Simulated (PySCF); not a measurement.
## Two runs on C2H10OSi2

System: C2H10OSi2.
Method of run 1: GIAO PBE0/STO-3G NMR shielding, non-relativistic, gas phase (PySCF 2.14.0).

The geometry comes from this level: PBE0-D3(BJ)/def2-SVP. Text and figures count atoms from 1; the logs count them from 0 in places.

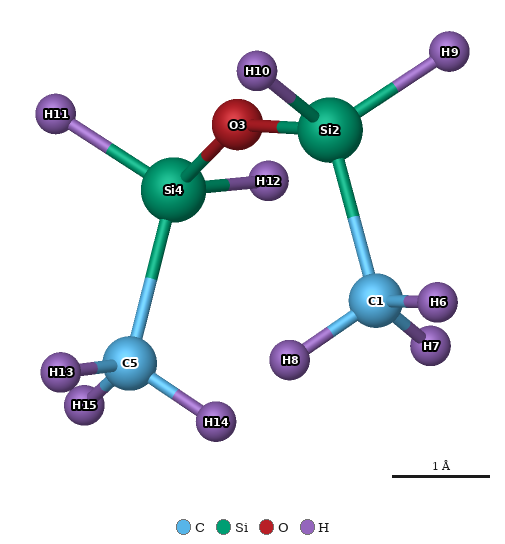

The structure (ball-and-stick view, seen at a tilt; atoms are numbered from 1 in the order of the input). Bond lengths as drawn: C–H 1.10 Å, C–Si 1.87 Å, H–Si 1.49 to 1.50 Å and O–Si 1.66 Å.

### Input file, run 1
```
{"job": {"kind": "nmr", "xc": "PBE0", "basis": "STO-3G", "pop": true}, "charge": 0, "multiplicity": 1}
C     -1.831384     1.001341     0.295292
Si    -1.470463    -0.721194     0.932071
O      0.037562    -1.225812     0.472195
Si     1.411330    -1.099123    -0.443738
C      1.893211     0.693413    -0.682668
H     -2.838018     1.319900     0.610298
H     -1.795091     1.034682    -0.804899
H     -1.105411     1.730540     0.687245
H     -2.484427    -1.682123     0.399814
H     -1.534494    -0.737818     2.424453
H      2.502861    -1.835145     0.260236
H      1.180360    -1.741968    -1.775033
H      2.055938     1.189130     0.286984
H      1.110453     1.246053    -1.225228
H      2.825972     0.767996    -1.264192
```

The first line tells a small driver script what to run in PySCF; the rest is the geometry in Å.

Launched with:
```bash
OMP_NUM_THREADS=1 python <driver script> task.json out
```

Hardware: 1 CPU thread, shared host.

### Output (run 1)
```
coarse grid: 12712 points
cycle   1  E = -727.2850545929  dE = -7.997e-02  |g| = 6.475e-01  |ddm| = 4.313e+00
cycle   2  E = -727.1555866044  dE =  1.295e-01  |g| = 1.020e+00  |ddm| = 2.291e+00
cycle   3  E = -727.4351231830  dE = -2.795e-01  |g| = 9.286e-02  |ddm| = 1.383e+00
cycle   4  E = -727.4375175384  dE = -2.394e-03  |g| = 3.315e-02  |ddm| = 1.688e-01
cycle   5  E = -727.4378646640  dE = -3.471e-04  |g| = 3.436e-03  |ddm| = 5.219e-02
cycle   6  E = -727.4378692662  dE = -4.602e-06  |g| = 5.553e-04  |ddm| = 6.344e-03
final grid: 111200 points
cycle   7  E = -727.3926461777  dE = -2.638e-06  |g| = 4.523e-03  |ddm| = 1.351e-02
cycle   8  E = -727.3926446182  dE =  1.560e-06  |g| = 5.046e-03  |ddm| = 1.357e-02
cycle   9  E = -727.3926525524  dE = -7.934e-06  |g| = 3.225e-04  |ddm| = 7.413e-03
cycle  10  E = -727.3926525851  dE = -3.275e-08  |g| = 1.465e-05  |ddm| = 4.644e-04
cycle  11  E = -727.3926525852  dE = -8.913e-11  |g| = 6.322e-06  |ddm| = 4.149e-05
converged SCF energy = -727.3926525852

GIAO shielding tensors (ppm)
atom      isotropic    diamagn.    paramagn.     s11        s22        s33       span
  0 C      236.299     248.202     -11.903    229.302    237.487    242.110     12.807
  1 Si     544.675     868.541    -323.866    481.011    522.710    630.305    149.294
  2 O      504.787     382.909     121.878    267.743    606.035    640.583    372.839
  3 Si     544.637     868.624    -323.987    481.466    522.587    629.857    148.391
  4 C      236.286     248.216     -11.930    229.387    237.288    242.185     12.798
  5 H       32.690      29.718       2.972     27.187     28.643     42.241     15.053
  6 H       32.801      32.813      -0.011     27.828     30.470     40.106     12.278
  7 H       32.729      32.970      -0.241     27.408     30.662     40.116     12.708
  8 H       30.192      31.209      -1.017     25.886     27.416     37.274     11.388
  9 H       30.101      31.394      -1.292     25.900     27.339     37.065     11.164
 10 H       30.045      30.923      -0.878     25.731     27.316     37.089     11.358
 11 H       30.304      31.973      -1.669     26.194     27.507     37.210     11.016
 12 H       32.690      32.234       0.455     27.664     29.979     40.426     12.763
 13 H       32.778      33.359      -0.581     27.205     31.126     40.003     12.799
 14 H       32.691      29.744       2.946     27.215     28.636     42.220     15.005
```

For run 2 the input was changed thus:
```diff
-"basis": "STO-3G"
+"basis": "6-31G"
```

How does run 2 compare with run 1?

The total energy of run 2 is 5360.5 kcal/mol lower, which measures the change of settings and not a stability. The HOMO goes from −3.71 to −7.88 eV. The LUMO goes from 6.38 to 0.95 eV. The dipole moment goes from 0.70 to 2.05 D. Of all shieldings, the largest change is that of O3, by −165.9 ppm. The SCF takes 12 iterations against 11. The basis functions go from 43 to 73.

### Output (run 2)
```
coarse grid: 12712 points
cycle   1  E = -735.8593315608  dE =  2.451e-01  |g| = 8.061e-01  |ddm| = 3.249e+00
cycle   2  E = -735.6297190106  dE =  2.296e-01  |g| = 1.333e+00  |ddm| = 1.929e+00
cycle   3  E = -735.9893747606  dE = -3.597e-01  |g| = 1.527e-01  |ddm| = 1.393e+00
cycle   4  E = -735.9947731941  dE = -5.398e-03  |g| = 4.197e-02  |ddm| = 1.769e-01
cycle   5  E = -735.9952263419  dE = -4.531e-04  |g| = 6.032e-03  |ddm| = 4.386e-02
cycle   6  E = -735.9952408851  dE = -1.454e-05  |g| = 3.754e-04  |ddm| = 1.128e-02
cycle   7  E = -735.9952409460  dE = -6.089e-08  |g| = 6.614e-05  |ddm| = 8.557e-04
final grid: 111200 points
cycle   8  E = -735.9351685367  dE = -4.454e-06  |g| = 7.412e-03  |ddm| = 1.440e-02
cycle   9  E = -735.9351546525  dE =  1.388e-05  |g| = 1.097e-02  |ddm| = 1.509e-02
cycle  10  E = -735.9351811952  dE = -2.654e-05  |g| = 1.144e-03  |ddm| = 9.470e-03
cycle  11  E = -735.9351814830  dE = -2.878e-07  |g| = 4.027e-05  |ddm| = 1.008e-03
cycle  12  E = -735.9351814836  dE = -6.607e-10  |g| = 1.619e-05  |ddm| = 1.117e-04
converged SCF energy = -735.9351814836

GIAO shielding tensors (ppm)
atom      isotropic    diamagn.    paramagn.     s11        s22        s33       span
  0 C      197.725     254.740     -57.015    183.670    201.034    208.473     24.803
  1 Si     438.222     878.516    -440.294    384.762    425.563    504.342    119.580
  2 O      338.914     408.023     -69.109    238.455    362.838    415.450    176.995
  3 Si     438.061     878.589    -440.528    383.391    427.178    503.613    120.222
  4 C      197.700     254.706     -57.006    183.427    201.101    208.572     25.145
  5 H       32.576      29.749       2.827     27.908     28.689     41.130     13.222
  6 H       32.088      31.279       0.809     27.995     30.347     37.921      9.925
  7 H       32.047      31.415       0.632     27.614     30.620     37.906     10.292
  8 H       27.292      28.754      -1.461     22.825     25.605     33.447     10.622
  9 H       27.276      28.872      -1.596     22.827     25.565     33.435     10.608
 10 H       27.274      28.851      -1.577     22.768     25.569     33.485     10.717
 11 H       27.312      28.970      -1.657     22.942     25.674     33.321     10.379
 12 H       31.993      30.997       0.997     27.949     29.852     38.179     10.230
 13 H       32.108      31.651       0.456     27.357     31.076     37.890     10.533
 14 H       32.589      29.786       2.803     27.947     28.684     41.136     13.189
```

### The two runs side by side

| quantity | run 1 | run 2 |
| --- | --- | --- |
| outcome | converged | converged |
| total energy (hartree) | −727.392653 | −735.935181 |
| HOMO (eV) | −3.71 | −7.88 |
| LUMO (eV) | 6.38 | 0.95 |
| dipole moment (D) | 0.70 | 2.05 |
| shielding of C1 (ppm) | 236.3 | 197.7 |
| shielding of Si2 (ppm) | 544.7 | 438.2 |
| shielding of O3 (ppm) | 504.8 | 338.9 |
| shielding of Si4 (ppm) | 544.6 | 438.1 |
| shielding of C5 (ppm) | 236.3 | 197.7 |
| shielding of H9 (ppm) | 30.2 | 27.3 |
| shielding of H12 (ppm) | 30.3 | 27.3 |
| SCF iterations | 11 | 12 |
| basis functions | 43 | 73 |
| wall time (shared host) | 2.8 s | 5.3 s |

Hardware used for the timed runs behind this: one thread of Arm Neoverse V2. The machines were shared with other jobs.
